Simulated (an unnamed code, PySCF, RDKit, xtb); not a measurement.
# Solving C4H8Cl2, step by step, part 2 of 2

Only the formula C4H8Cl2 is given. Aim: find the structure of lowest free energy at 298.15 K, then its properties.

xtb, the unnamed code and PySCF; isolated molecules.

**11. c426a at CCSD(T)/def2-SVP**

input.yaml reads:

```yaml
crystal:
  periodic: [false, false, false]
  atoms:
    - {symbol: C, position_ang: [-1.301213, 0.842715, 1.485021]}
    - {symbol: C, position_ang: [-0.169331, 0.353808, 2.369513]}
    - {symbol: C, position_ang: [1.158669, 0.063416, 1.660266]}
    - {symbol: C, position_ang: [1.715991, 1.188492, 0.808145]}
    - {symbol: Cl, position_ang: [0.168954, 1.588460, 3.677134]}
    - {symbol: Cl, position_ang: [0.911626, -1.427531, 0.628415]}
    - {symbol: H, position_ang: [-2.219240, 0.967188, 2.075796]}
    - {symbol: H, position_ang: [-1.058256, 1.809216, 1.021053]}
    - {symbol: H, position_ang: [-1.487795, 0.103683, 0.691134]}
    - {symbol: H, position_ang: [-0.469241, -0.551336, 2.913116]}
    - {symbol: H, position_ang: [1.889693, -0.242476, 2.419719]}
    - {symbol: H, position_ang: [1.845969, 2.086510, 1.430968]}
    - {symbol: H, position_ang: [1.043187, 1.429477, -0.027128]}
    - {symbol: H, position_ang: [2.691485, 0.902600, 0.391065]}
basis:
  gaussian:
    orbitals: def2-SVP
correlation:
  method: ccsd_t
  frozen_orbitals: {H: 0, C: 1, Cl: 5}
```

Launch:

```console
dft run input.yaml --threads 2 --pin off --max-ram 4350MiB --events-out events.jsonl --progress --plain --runs-dir runs
```

The program printed (excerpt; [...] marks lines left out):

```text
Warning: RAYON_NUM_THREADS=2 ignored (pool sized by the plan → 2); use --threads N
Functional definition: HF
  name "HF"
[...]
1321 factors; integrals over basis functions are off by at most 1.4e-3 eV
[...]
mean field -29244.99186121 eV, -1074.7336279318 hartree, gradient 2.3e-6 eV, S^2 0.000000; 0 other end points of the search recorded, 0 dependent functions left out
14 core orbitals not correlated: weight in the atoms' cores, before any rotation towards them, 1.000 or more for the frozen orbitals, at most 0.000 for the correlated occupied ones
reference -29244.99186121 eV, -1074.7336279318 hartree; 19, 19 occupied and 99, 99 virtual orbitals, 1321 factors
second order -23.00777212 eV of doubles, -0.00000000 eV of singles
cycle   1  -24.26580715 eV  change    -1.3e0 eV  update   9.7e-2
[...]
cycle   8  -24.95438662 eV  change   -1.4e-5 eV  update   2.8e-5
perturbative correction -0.72994431 eV, -0.0268249585 hartree
Total energy: -29270.67619213 eV, -1075.6775096839 hartree
```

Wall time 30 s (2 threads of Arm Neoverse V1, shared host); peak memory 0.89 GiB.

**12. Free energies and the winner**

Energies in kcal/mol from c002a; G adds the thermal terms to the CCSD(T)/def2-SVP + MP2/def2-TZVPP - MP2/def2-SVP energy. The columns left of the relaxed level are at the tight-binding geometries.

```tsv
label	SMILES	spin	GFN2-xTB	HF/STO-3G	r2SCAN-D4/def2-SVP	B3LYP-D3(BJ)/def2-SVP	HF/def2-SVP	MP2/def2-SVP	CCSD(T)/def2-SVP + MP2/def2-TZVPP - MP2/def2-SVP	G	share at equilibrium	T1
c002a	CC(C)(Cl)CCl	singlet	0.0	0.0	0.0	0.0	0.0	0.0	0.0	0.0	75.0 %	0.008
c408a	C[C@H](Cl)[C@@H](C)Cl	singlet	1.1	0.1	0.9	0.5	0.4	1.5	1.2	1.1	11.6 %	0.008
c426a	C[C@H](Cl)[C@H](C)Cl	singlet	1.3	0.2	0.6	0.2	0.2	1.2	1.0	1.2	10.7 %	0.008
c426b	C[C@H](Cl)[C@H](C)Cl	singlet	2.6	1.3	1.6	1.1	1.3	2.0	1.9	2.0	2.7 %	0.008
```

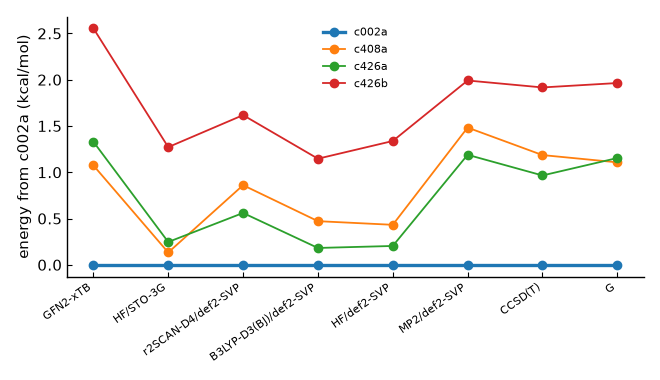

The finalists at each level, measured from c002a.

Lowest found: c002a, `CC(C)(Cl)CCl`, a singlet of point group Cs. Bond lengths: C1–C2 1.523 Å, C2–C3 1.523 Å, C2–C4 1.531 Å, C2–Cl5 1.849 Å, C4–Cl6 1.811 Å, C1–H7 1.099 Å, C1–H8 1.100 Å, C1–H9 1.101 Å, C3–H10 1.100 Å, C3–H11 1.101 Å, C3–H12 1.099 Å, C4–H13 1.097 Å, C4–H14 1.097 Å. Some angles: C1–C2–C3 112.5°, C1–C2–C4 112.6°, C1–C2–Cl5 107.6°, C3–C2–C4 112.6°, C3–C2–Cl5 107.6°, C4–C2–Cl5 103.2°, C2–C4–Cl6 112.0°, C2–C1–H7 110.4°, C2–C1–H8 111.0°, C2–C1–H9 109.4°.

```xyz
14

C    -1.2449   -0.6636    1.5407
C    -0.5631    0.6980    1.5058
C    -0.9592    1.5787    2.6836
C     0.9547    0.5914    1.3352
Cl   -1.1035    1.5553   -0.0412
Cl    1.7400   -0.2281    2.7469
H    -2.3367   -0.5452    1.5833
H    -0.9918   -1.2533    0.6477
H    -0.9114   -1.2165    2.4319
H    -0.5038    2.5761    2.5996
H    -0.6145    1.1139    3.6197
H    -2.0512    1.6956    2.7254
H     1.2036    0.0034    0.4435
H     1.4055    1.5878    1.2510
```

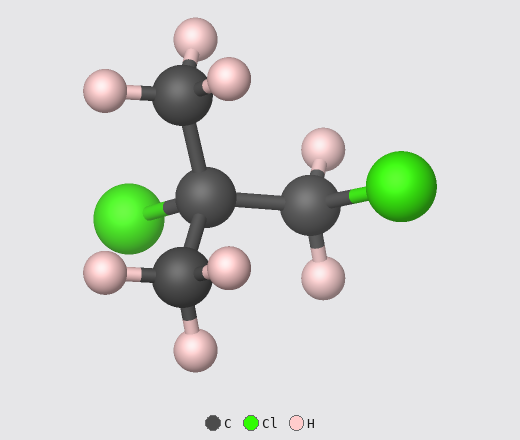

The lowest structure found, seen from a chosen angle (carbon dark grey, chlorine green, hydrogen pink).

**13. Density, orbitals and dipole (PBE0/def2-SVPD)**

input.yaml reads:

```yaml
crystal:
  periodic: [false, false, false]
  atoms:
    - symbol: C
      position_ang: [-1.244914, -0.663641, 1.540712]
    - symbol: C
      position_ang: [-0.563127, 0.697955, 1.505758]
    - symbol: C
      position_ang: [-0.959167, 1.578735, 2.683627]
    - symbol: C
      position_ang: [0.954653, 0.591443, 1.335249]
    - symbol: Cl
      position_ang: [-1.103546, 1.555292, -0.041198]
    - symbol: Cl
      position_ang: [1.740005, -0.228102, 2.746882]
    - symbol: H
      position_ang: [-2.336732, -0.545247, 1.583340]
    - symbol: H
      position_ang: [-0.991801, -1.253281, 0.647748]
    - symbol: H
      position_ang: [-0.911388, -1.216529, 2.431892]
    - symbol: H
      position_ang: [-0.503777, 2.576071, 2.599568]
    - symbol: H
      position_ang: [-0.614471, 1.113850, 3.619679]
    - symbol: H
      position_ang: [-2.051179, 1.695619, 2.725432]
    - symbol: H
      position_ang: [1.203588, 0.003373, 0.443511]
    - symbol: H
      position_ang: [1.405484, 1.587760, 1.251024]
basis:
  gaussian: {orbitals: def2-SVPD}
hamiltonian: {xc: {name: PBE0}}
output: {forces: true, orbitals: {seedname: orbitals}}
```

Launch:

```console
dft run input.yaml --threads 2 --pin off --max-ram 4350MiB --events-out events.jsonl --progress --plain --runs-dir runs
```

The program printed (excerpt; [...] marks lines left out):

```text
Warning: RAYON_NUM_THREADS=2 ignored (pool sized by the plan → 2); use --threads N
Functional definition: PBE0
  name "PBE0"
[...]
1760 factors; their error is unknown
[...]
mean field -29300.77478120 eV, -1076.7836124307 hartree, gradient 1.9e-5 eV, S^2 0.000000; 0 other end points of the search recorded, 0 dependent functions left out
[...]
reference -29300.77482493 eV, -1076.7836140378 hartree; 33, 33 occupied and 165, 165 virtual orbitals, 1760 factors
[...]
Atom 9 at    -0.503777     2.576071     2.599568 Å, force    -0.022772    -0.065266     0.008744 eV/Å
Atom 10 at    -0.614471     1.113850     3.619679 Å, force    -0.022944     0.007880    -0.047118 eV/Å
Atom 11 at    -2.051179     1.695619     2.725432 Å, force     0.075273    -0.019480    -0.007976 eV/Å
Atom 12 at     1.203588     0.003373     0.443511 Å, force     0.008419    -0.010271     0.058505 eV/Å
Atom 13 at     1.405484     1.587760     1.251024 Å, force     0.004343    -0.042577     0.042040 eV/Å
Dipole moment:    -0.106836    -0.042214     0.109524 e Å
```

Wall time 9.6 s (2 threads of Arm Neoverse V1, shared host); peak memory 0.67 GiB.

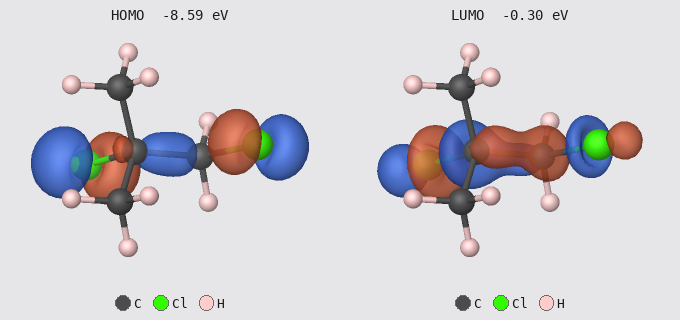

Frontier orbitals of this run, surfaces at ±0.2 Å^-3/2.

**14. Frequencies after a tight-binding relaxation (GFN2-xTB)**

start.xyz reads:

```xyz
14
c002a
C     -1.244914    -0.663641     1.540712
C     -0.563127     0.697955     1.505758
C     -0.959167     1.578735     2.683627
C      0.954653     0.591443     1.335249
Cl    -1.103546     1.555292    -0.041198
Cl     1.740005    -0.228102     2.746882
H     -2.336732    -0.545247     1.583340
H     -0.991801    -1.253281     0.647748
H     -0.911388    -1.216529     2.431892
H     -0.503777     2.576071     2.599568
H     -0.614471     1.113850     3.619679
H     -2.051179     1.695619     2.725432
H      1.203588     0.003373     0.443511
H      1.405484     1.587760     1.251024
```

Launch:

```console
xtb start.xyz --gfn 2 --ohess tight
```

The program printed (excerpt; [...] marks lines left out):

```text
[...]
         ::                     SUMMARY                     ::
         :::::::::::::::::::::::::::::::::::::::::::::::::::::
         :: total energy             -21.757987483796 Eh    ::
         :: gradient norm              0.000157143949 Eh/a0 ::
         :: HOMO-LUMO gap              6.116680499882 eV    ::
         ::.................................................::
         :: SCC energy               -21.944405075903 Eh    ::
         :: -> isotropic ES            0.012085180732 Eh    ::
         :: -> anisotropic ES          0.000909523950 Eh    ::
         :: -> anisotropic XC          0.008871385692 Eh    ::
         :: -> dispersion             -0.010444675298 Eh    ::
         :: repulsion energy           0.186417592107 Eh    ::
         :: add. restraining           0.000000000000 Eh    ::
         :: total charge              -0.000000000000 e     ::
         :::::::::::::::::::::::::::::::::::::::::::::::::::::
[...]
          | TOTAL ENERGY              -21.757987484023 Eh   |
          | TOTAL ENTHALPY            -21.638104240319 Eh   |
          | TOTAL FREE ENERGY         -21.679237573828 Eh   |
          | GRADIENT NORM               0.000154085800 Eh/α |
[...]
```

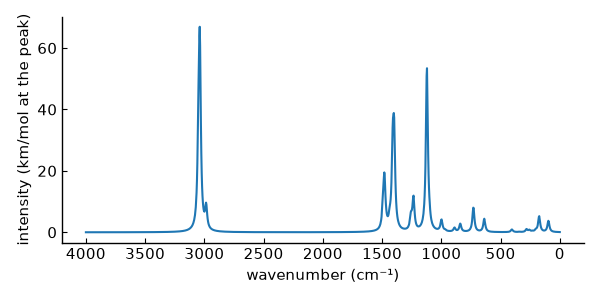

Harmonic infrared spectrum, unscaled, lines broadened by 10 cm⁻¹.

**15. Electronic excitations (TD-CAM-B3LYP/def2-SVPD)**

An in-house driver calls PySCF's response routines at TD-CAM-B3LYP/def2-SVPD; it has no typed input.

The program printed:

```text
coarse grid: 12552 points
cycle   1  E = -1077.0279691666  dE =  4.583e-01  |g| = 4.151e-01  |ddm| = 6.119e+00
cycle   2  E = -1077.0253412260  dE =  2.628e-03  |g| = 4.688e-01  |ddm| = 2.026e+00
cycle   3  E = -1077.0777378275  dE = -5.240e-02  |g| = 4.653e-02  |ddm| = 9.250e-01
cycle   4  E = -1077.0782445030  dE = -5.067e-04  |g| = 2.279e-02  |ddm| = 1.730e-01
cycle   5  E = -1077.0783853647  dE = -1.409e-04  |g| = 4.130e-03  |ddm| = 5.435e-02
cycle   6  E = -1077.0783904143  dE = -5.050e-06  |g| = 1.169e-03  |ddm| = 1.557e-02
final grid: 111304 points
cycle   7  E = -1077.2044105400  dE = -2.979e-05  |g| = 3.771e-03  |ddm| = 8.377e-02
cycle   8  E = -1077.2044103742  dE =  1.658e-07  |g| = 3.917e-03  |ddm| = 2.067e-02
cycle   9  E = -1077.2044142444  dE = -3.870e-06  |g| = 4.221e-04  |ddm| = 8.293e-03
cycle  10  E = -1077.2044142869  dE = -4.254e-08  |g| = 1.708e-04  |ddm| = 1.305e-03
cycle  11  E = -1077.2044142947  dE = -7.749e-09  |g| = 2.723e-05  |ddm| = 4.310e-04
cycle  12  E = -1077.2044142949  dE = -2.422e-10  |g| = 8.253e-06  |ddm| = 7.937e-05
converged SCF energy = -1077.2044142949

Static polarisability (au): isotropic 78.611, principal 70.196 71.801 93.836

Singlet excitations
state   eV       nm        f      main configurations
  1   6.9256    179.0   0.00816   H->L 0.78
  2   6.9399    178.7   0.00091   H-1->L 0.73, H-1->L+2 0.10
  3   7.1782    172.7   0.00160   H-2->L 0.60, H-2->L+2 0.17
  4   7.3647    168.3   0.00198   H-3->L 0.55, H->L+2 0.21
  5   8.2690    149.9   0.01448   H->L+1 0.79, H-3->L 0.10
  6   8.3126    149.2   0.00007   H-2->L+1 0.41, H-1->L+1 0.25, H-2->L 0.10
  7   8.3417    148.6   0.05170   H-1->L+1 0.55, H-2->L+1 0.22
  8   8.5917    144.3   0.04520   H-3->L+1 0.37, H-3->L+2 0.19, H->L+2 0.11

Triplet excitations (Tamm-Dancoff, eV): 6.2574 6.2638 6.4984
```

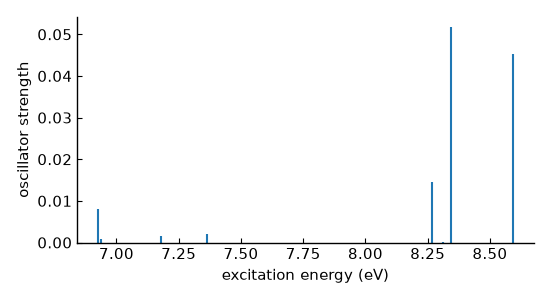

Vertical excitations as sticks.

The roots found:

```tsv
excited state	energy (eV)	strength
1	6.926	0.0082
2	6.940	0.0009
3	7.178	0.0016
4	7.365	0.0020
5	8.269	0.0145
6	8.313	0.0001
7	8.342	0.0517
8	8.592	0.0452
```

**16. NMR shieldings (GIAO PBE0/pcSseg-1)**

An in-house driver calls PySCF's response routines at GIAO PBE0/pcSseg-1; it has no typed input.

The program printed:

```text
coarse grid: 12552 points
cycle   1  E = -1077.0262296808  dE =  3.656e-01  |g| = 3.922e-01  |ddm| = 3.158e+00
cycle   2  E = -1077.0140632991  dE =  1.217e-02  |g| = 4.763e-01  |ddm| = 8.219e-01
cycle   3  E = -1077.0659168562  dE = -5.185e-02  |g| = 6.931e-02  |ddm| = 4.713e-01
cycle   4  E = -1077.0669475552  dE = -1.031e-03  |g| = 2.835e-02  |ddm| = 9.006e-02
cycle   5  E = -1077.0671478690  dE = -2.003e-04  |g| = 5.327e-03  |ddm| = 3.372e-02
cycle   6  E = -1077.0671548059  dE = -6.937e-06  |g| = 1.261e-03  |ddm| = 7.419e-03
final grid: 111304 points
cycle   7  E = -1077.1016849779  dE = -4.000e-05  |g| = 8.064e-03  |ddm| = 2.826e-02
cycle   8  E = -1077.1016757024  dE =  9.276e-06  |g| = 9.766e-03  |ddm| = 1.537e-02
cycle   9  E = -1077.1016997479  dE = -2.405e-05  |g| = 1.601e-03  |ddm| = 1.008e-02
cycle  10  E = -1077.1017002828  dE = -5.349e-07  |g| = 3.181e-04  |ddm| = 1.951e-03
cycle  11  E = -1077.1017003061  dE = -2.324e-08  |g| = 5.140e-05  |ddm| = 2.613e-04
cycle  12  E = -1077.1017003067  dE = -5.855e-10  |g| = 1.457e-05  |ddm| = 7.126e-05
converged SCF energy = -1077.1017003067

GIAO shielding tensors (ppm)
atom      isotropic    diamagn.    paramagn.     s11        s22        s33       span
  0 C      153.641     247.036     -93.395    136.520    143.175    181.227     44.707
  1 C      106.601     246.296    -139.695     78.250     85.865    155.689     77.438
  2 C      153.643     245.106     -91.463    136.523    143.179    181.227     44.704
  3 C      122.866     246.661    -123.794     91.722    126.109    150.768     59.046
  4 Cl     652.766    1149.421    -496.655    439.784    475.617   1042.897    603.114
  5 Cl     841.617    1146.437    -304.820    670.502    778.831   1075.517    405.015
  6 H       29.719      29.986      -0.267     26.090     27.675     35.392      9.302
  7 H       29.908      29.538       0.370     26.544     27.149     36.031      9.487
  8 H       29.329      29.650      -0.320     24.223     29.041     34.723     10.500
  9 H       29.908      28.613       1.294     26.544     27.148     36.031      9.488
 10 H       29.329      28.095       1.234     24.223     29.040     34.723     10.500
 11 H       29.719      28.383       1.335     26.090     27.675     35.391      9.302
 12 H       27.700      29.232      -1.532     21.658     29.306     32.137     10.478
 13 H       27.700      30.151      -2.451     21.658     29.306     32.137     10.479
```

Isotropic shieldings, averaged over atoms that the bond graph makes equivalent (absolute, not shifts):

```tsv
atoms	shielding (ppm)
C1, C3	153.6
C2	106.6
C4	122.9
Cl5	652.8
Cl6	841.6
H7, H8, H9, H10, H11, H12	29.65
H13, H14	27.70
```

**17. The cation at the same geometry (PBE0/def2-SVPD)**

input.yaml, as its differences from that of step 13:

```diff
@@ -33,3 +33,4 @@
   gaussian: {orbitals: def2-SVPD}
+total_charge: 1
+magnetization: {spin_polarized: true, initial_magnetization: 1}
 hamiltonian: {xc: {name: PBE0}}
-output: {forces: true, orbitals: {seedname: orbitals}}
```

Launch:

```console
dft run input.yaml --threads 2 --pin off --max-ram 4350MiB --events-out events.jsonl --progress --plain --runs-dir runs
```

The program printed (excerpt; [...] marks lines left out):

```text
Warning: RAYON_NUM_THREADS=2 ignored (pool sized by the plan → 2); use --threads N
Functional definition: PBE0
  name "PBE0"
[...]
1760 factors; their error is unknown
[...]
mean field -29290.20613238 eV, -1076.3952217503 hartree, gradient 9.8e-6 eV, S^2 0.753642; 8 other end points of the search recorded, 0 dependent functions left out
reference -29290.20617732 eV, -1076.3952234015 hartree; 33, 32 occupied and 165, 166 virtual orbitals, 1760 factors
Total energy: -29290.20617732 eV, -1076.3952234015 hartree
```

Run time: 74 s. Hardware: 2 threads of Arm Neoverse V1, shared host; peak memory 1.2 GiB.

Difference from the parent: 10.57 eV.

**18. The anion at the same geometry (PBE0/def2-SVPD)**

input.yaml reads:

```yaml
crystal:
  periodic: [false, false, false]
  atoms:
    - {symbol: C, position_ang: [-1.244914, -0.663641, 1.540712]}
    - {symbol: C, position_ang: [-0.563127, 0.697955, 1.505758]}
    - {symbol: C, position_ang: [-0.959167, 1.578735, 2.683627]}
    - {symbol: C, position_ang: [0.954653, 0.591443, 1.335249]}
    - {symbol: Cl, position_ang: [-1.103546, 1.555292, -0.041198]}
    - {symbol: Cl, position_ang: [1.740005, -0.228102, 2.746882]}
    - {symbol: H, position_ang: [-2.336732, -0.545247, 1.583340]}
    - {symbol: H, position_ang: [-0.991801, -1.253281, 0.647748]}
    - {symbol: H, position_ang: [-0.911388, -1.216529, 2.431892]}
    - {symbol: H, position_ang: [-0.503777, 2.576071, 2.599568]}
    - {symbol: H, position_ang: [-0.614471, 1.113850, 3.619679]}
    - {symbol: H, position_ang: [-2.051179, 1.695619, 2.725432]}
    - {symbol: H, position_ang: [1.203588, 0.003373, 0.443511]}
    - {symbol: H, position_ang: [1.405484, 1.587760, 1.251024]}
basis:
  gaussian: {orbitals: def2-SVPD}
hamiltonian: {xc: pbe0}
magnetization: {spin_polarized: true, initial_magnetization: 1}
scf: {lower_state_search: "off"}
total_charge: -1
```

Launch:

```console
dft run input.yaml --threads 2 --pin off --max-ram 4350MiB --events-out events.jsonl --progress --plain --runs-dir runs
```

The program printed (excerpt; [...] marks lines left out):

```text
Warning: RAYON_NUM_THREADS=2 ignored (pool sized by the plan → 2); use --threads N
Functional definition: PBE0
  name "PBE0"
[...]
1760 factors; their error is unknown
[...]
mean field -29299.57790133 eV, -1076.7396279069 hartree, gradient 5.8e-6 eV, S^2 0.751769; 0 other end points of the search recorded, 0 dependent functions left out
reference -29299.57794125 eV, -1076.7396293736 hartree; 34, 33 occupied and 164, 165 virtual orbitals, 1760 factors
Total energy: -29299.57794125 eV, -1076.7396293736 hartree
Checks for a lower state left out: stability, starts, cluster_reference, orbital_swaps, neighbouring_geometries, increment
```

Run time: 11 s. Hardware: 2 threads of Arm Neoverse V1, shared host; peak memory 0.78 GiB.

Parent less the species with the added electron: -1.20 eV. The extra electron isn't bound at this geometry, so the number measures the basis, not the molecule.

**19. The triplet at the same geometry (PBE0/def2-SVPD)**

input.yaml, as its differences from that of step 18:

```diff
@@ -19,5 +19,3 @@
   gaussian: {orbitals: def2-SVPD}
+magnetization: {spin_polarized: true, initial_magnetization: 2}
 hamiltonian: {xc: pbe0}
-magnetization: {spin_polarized: true, initial_magnetization: 1}
-scf: {lower_state_search: "off"}
-total_charge: -1
```

Launch:

```console
dft run input.yaml --threads 2 --pin off --max-ram 4350MiB --events-out events.jsonl --progress --plain --runs-dir runs
```

The program printed (excerpt; [...] marks lines left out):

```text
Warning: RAYON_NUM_THREADS=2 ignored (pool sized by the plan → 2); use --threads N
Functional definition: PBE0
  name "PBE0"
[...]
1760 factors; their error is unknown
[...]
mean field -29294.50541156 eV, -1076.5532173458 hartree, gradient 8.0e-6 eV, S^2 2.005756; 7 other end points of the search recorded, 0 dependent functions left out
reference -29294.50545415 eV, -1076.5532189110 hartree; 34, 32 occupied and 164, 166 virtual orbitals, 1760 factors
Total energy: -29294.50545415 eV, -1076.5532189110 hartree
```

Run time: 84 s. Hardware: 2 threads of Arm Neoverse V1, shared host; peak memory 1.3 GiB.

It lies 6.27 eV above the singlet.

**20. Outcome**

What follows sums up all 2 parts.

| quantity | value |
| --- | --- |
| lowest structure found | CC(C)(Cl)CCl, singlet, Cs |
| next finalist | C[C@H](Cl)[C@@H](C)Cl, singlet, 1.1 kcal/mol higher in G |
| share at equilibrium, among the finalists | 75.0 % |
| funnel | 31 starts, 31 minima at GFN2-xTB, 18 screening runs, 6 relaxed, 4 ranked |
| harmonic wavenumbers, lowest and highest (B3LYP-D3(BJ)/def2-SVP) | 121 and 3174 cm⁻¹ |
| rotational constants, same geometry | 0.1309, 0.04147, 0.03987 cm⁻¹ |
| dipole moment (PBE0/def2-SVPD) | 0.76 D |
| HOMO energy (PBE0/def2-SVPD) | -8.59 eV |
| LUMO energy (PBE0/def2-SVPD) | -0.30 eV |
| HOMO–LUMO gap (PBE0/def2-SVPD) | 8.30 eV |
| lowest excitation (TD-CAM-B3LYP/def2-SVPD) | 6.93 eV (f = 0.008) |
| strongest of the states computed, same level | 8.34 eV (f = 0.052) |
| lowest triplet excitation, same level, Tamm-Dancoff | 6.26 eV |
| vertical ionisation energy | 10.57 eV |
| vertical electron affinity | -1.20 eV (unbound: the value depends on the basis) |
| vertical triplet less singlet | +6.27 eV |

In words: The search ends on `CC(C)(Cl)CCl`. Its margin of 1.1 kcal/mol is inside the likely error of CCSD(T)/def2-SVP + MP2/def2-TZVPP - MP2/def2-SVP with harmonic terms (about 1.5 kcal/mol), so the order of the first two is not settled. GFN2-xTB, r2SCAN-D4/def2-SVP, B3LYP-D3(BJ)/def2-SVP, HF/def2-SVP and MP2/def2-SVP already put its bonding pattern lowest among the structures in one piece; HF/STO-3G favours the singlet C[C@H](Cl)CCCl (c374a, not a finalist). 15 minima inside the window were never screened. Lowest found is not proven lowest: the search is finite, and each finalist counts with one conformer. Patterns outside the rules of the enumeration were met only by chance. The lowest isomer need not be the one that is made and kept in a bottle, which depends on barriers.
